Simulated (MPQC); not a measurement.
**CH5GeS (SMILES C[S][GeH2]): UHF/cc-pVDZ**

Aim: the vertical ionisation energy of CH5GeS at UHF/cc-pVDZ, from 2 runs. 

The calculation is run with MPQC 2.3.1.

5 further runs of the same task are left out: 2 that didn't finish, 3 set aside as unsound or not needed.

### 1 The structure to begin with

The species is CH5GeS (8 atoms), meant as a doublet with charge 0. As SMILES, `C[S][GeH2]`. The coordinates come from a PBE0-D4/def2-TZVP relaxation. This is one conformer, not always the lowest.

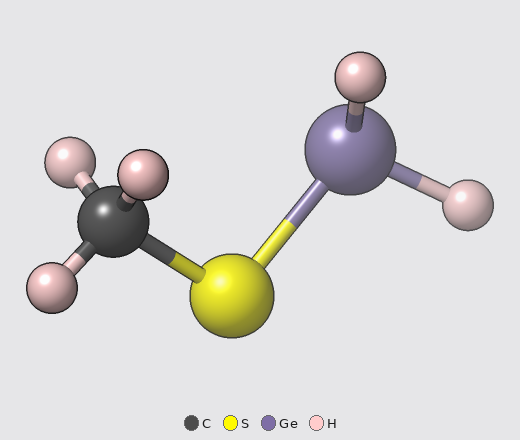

The structure, seen from a chosen angle (carbon dark grey, sulfur yellow, germanium purple, hydrogen pink).

### 2 A single-point energy at UHF/cc-pVDZ

job.in reads:

```
% CH5GeS
molecule<Molecule>: (
  symmetry = c1
  unit = angstrom
  { atoms geometry } = {
    C  [ -0.638800     1.117100    -0.402100 ]
    S  [ -0.851700    -0.165700     0.859600 ]
    Ge [ 0.635300    -1.648900     0.181700 ]
    H  [ -0.953800     0.758700    -1.381500 ]
    H  [ 0.395600     1.457800    -0.444800 ]
    H  [ -1.275800     1.952200    -0.111100 ]
    H  [ 1.964600    -0.906300    -0.127100 ]
    H  [ 0.816700    -2.622000     1.369500 ]
  }
)
basis<GaussianBasisSet>: (
  name = "cc-pVDZ"
  molecule = $:molecule
  basisdir = "."
  puream = yes
)
mpqc: (
  checkpoint = no
  savestate = no
  restart = no
  do_energy = yes
  do_gradient = no
  optimize = no
  mole<UHF>: (
    molecule = $:molecule
    basis = $:basis
    total_charge = 0
    multiplicity = 2
    memory = 1000000000
    print_evals = yes
    maxiter = 120
    value_accuracy = 1e-08
    guess_wavefunction<HSOSHF>: (
      molecule = $:molecule
      total_charge = 0
      multiplicity = 2
      memory = 1000000000
      value_accuracy = 1e-3
      basis<GaussianBasisSet>: (
        name = "STO-3G"
        molecule = $:molecule
      )
      guess_wavefunction<ExtendedHuckelWfn>: (
        molecule = $:molecule
        total_charge = 0
        multiplicity = 2
        basis<GaussianBasisSet>: (
          name = "STO-3G"
          molecule = $:molecule
        )
      )
    )
  )
)
```

The basis set cc-pVDZ is read from a file made from the Basis Set Exchange's data (not shown).

Run with:

```console
mpqc -o job.out job.in
```

Standard output:

```text
MPQC: Massively Parallel Quantum Chemistry
[...]
      HSOSSCF::init: total charge = 0
[...]
      iter     1 energy = -2385.9498674069 delta = 3.99228e-01
[...]
  <S^2>      = 0.756612
  total scf energy = -2513.6313371435
Value of the MolecularEnergy: -2513.6313371435
[...]
      symmetry = c1
[...]
      nbasis = 84
[...]
    nalpha = 30
    nbeta = 29
[...]
```

It took 92 s on 1 thread of Intel Xeon 6975P-C (Granite Rapids), shared host; peak memory 0.5 GiB.

### 3 The singlet cation, same level

mol.in reads:

```
% CH5GeS
molecule<Molecule>: (
   symmetry = c1
   unit = bohr
   { atoms geometry } = {
      C  [ -1.20715705   2.11101305  -0.75985887 ]
      S  [ -1.60947974  -0.31312762   1.62440858 ]
      Ge [ 1.20054301  -3.11596941   0.34336324 ]
      H  [ -1.80242078   1.43373521  -2.61065664 ]
      H  [ 0.74757565   2.75484274  -0.84055018 ]
      H  [ -2.41091259   3.68912334  -0.20994857 ]
      H  [ 3.71255594  -1.71265879  -0.24018419 ]
      H  [ 1.54333933  -4.95486190   2.58797993 ]
   }
)
basis<GaussianBasisSet>: (
   name = "cc-pVDZ"
   molecule = $:molecule
   basisdir = "."
   puream = yes
)
mpqc: (
   checkpoint = no
   savestate = no
   restart = no
   do_energy = yes
   do_gradient = no
   optimize = no
   mole<CLHF>: (
      molecule = $:molecule
      basis = $:basis
      total_charge = 1
      memory = 1000000000
      print_evals = yes
      maxiter = 120
      value_accuracy = 1e-08
      guess_wavefunction<CLHF>: (
         molecule = $:molecule
         total_charge = 1
         memory = 1000000000
         value_accuracy = 1e-3
         basis<GaussianBasisSet>: (
            name = "STO-3G"
            molecule = $:molecule
         )
      )
   )
)
```

The basis set cc-pVDZ is read from a file made from the Basis Set Exchange's data (not shown).

Run with:

```console
mpqc -o mol.out mol.in
```

Standard output:

```text
MPQC: Massively Parallel Quantum Chemistry
[...]
      CLSCF::init: total charge = 1
[...]
      nbasis = 37
[...]
      iter     1 energy = -2483.2382840801 delta = 4.10744e-01
[...]
  LUMO is    30   A =  -0.253488
  total scf energy = -2513.3460743038
Value of the MolecularEnergy: -2513.3460743038
[...]
      symmetry = c1
[...]
```

Wall time 71 s (1 thread of Intel Xeon 6975P-C (Granite Rapids), shared host); peak memory 0.5 GiB.

### 4 What came out

At UHF/cc-pVDZ:

| quantity | value |
| --- | --- |
| doublet CH5GeS: total energy | -2513.63134 Eh |
| doublet CH5GeS: ⟨S²⟩ | 0.757 |
| singlet cation: total energy | -2513.34607 Eh |
| singlet cation: HOMO energy | -15.65 eV |
| singlet cation: LUMO energy | -6.90 eV |
| singlet cation: HOMO–LUMO gap | 8.75 eV |
| vertical ionisation energy (to the singlet cation) | 7.762 eV |

Removing an electron at fixed nuclei costs 7.76 eV (749 kJ/mol). Only the singlet of the ionised species was computed; a triplet could lie lower.
